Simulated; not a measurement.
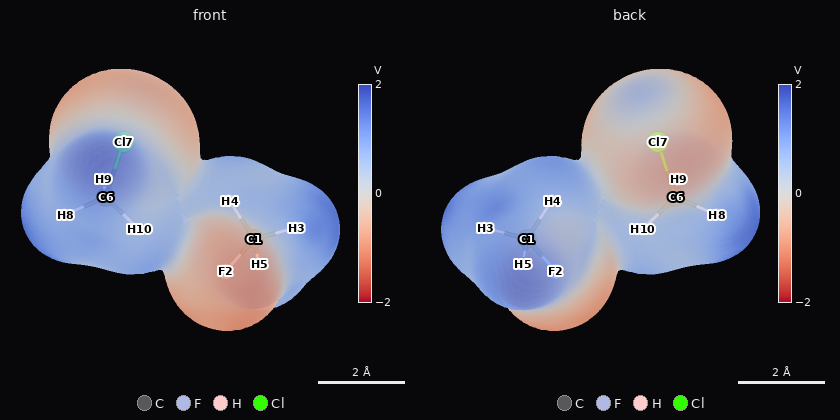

CH$_{3}$F···CH$_{3}$Cl. The electrostatic potential painted on the density surface at 0.004 e/bohr³, seen from the front and from behind; red is negative and blue positive.

Geometry: PBE0-D4/def2-TZVP.

These are results of an electronic-structure code, RKS PBE0-D4/def2-TZVPPD, not measurements.

Input

```
crystal:
  periodic: [false, false, false]
  atoms:
    - {symbol: C, position_ang: [-0.307273, 0.003446, -1.978688]}
    - {symbol: F, position_ang: [0.413904, -0.968547, -1.309750]}
    - {symbol: H, position_ang: [0.346656, 0.485319, -2.708322]}
    - {symbol: H, position_ang: [-0.668139, 0.734675, -1.253777]}
    - {symbol: H, position_ang: [-1.148528, -0.471817, -2.487195]}
    - {symbol: C, position_ang: [0.356222, -0.078784, 1.975763]}
    - {symbol: Cl, position_ang: [-0.630466, 1.359038, 1.628310]}
    - {symbol: H, position_ang: [-0.192252, -0.708631, 2.672117]}
    - {symbol: H, position_ang: [1.292899, 0.249584, 2.419893]}
    - {symbol: H, position_ang: [0.536879, -0.604181, 1.041750]}
basis:
  gaussian: {orbitals: "def2-TZVPPD.json"}
hamiltonian: {xc: pbe0, dispersion: d4}
output: {orbitals: {seedname: orbitals}}
```

Run with:

```sh
dft run in.yaml --threads 4 --pin off --events-out ev --progress --plain --max-ram 9574MiB
```

> Describe the electrostatic potential map.

The most negative region (about −1.0 V) lies over F2, the most positive (about +1.5 V) over H8 and H9. Cl7 shows a σ-hole: about +0.6 V at the tip opposite its bond, against about −0.4 V on its flanks.

Time and hardware: the PBE0-D4/def2-TZVPPD run behind this (10 atoms in its input) needed 1.7 s on 4 threads of AMD EPYC 9B14. The host was shared, so the time is rough. The program was a development build.
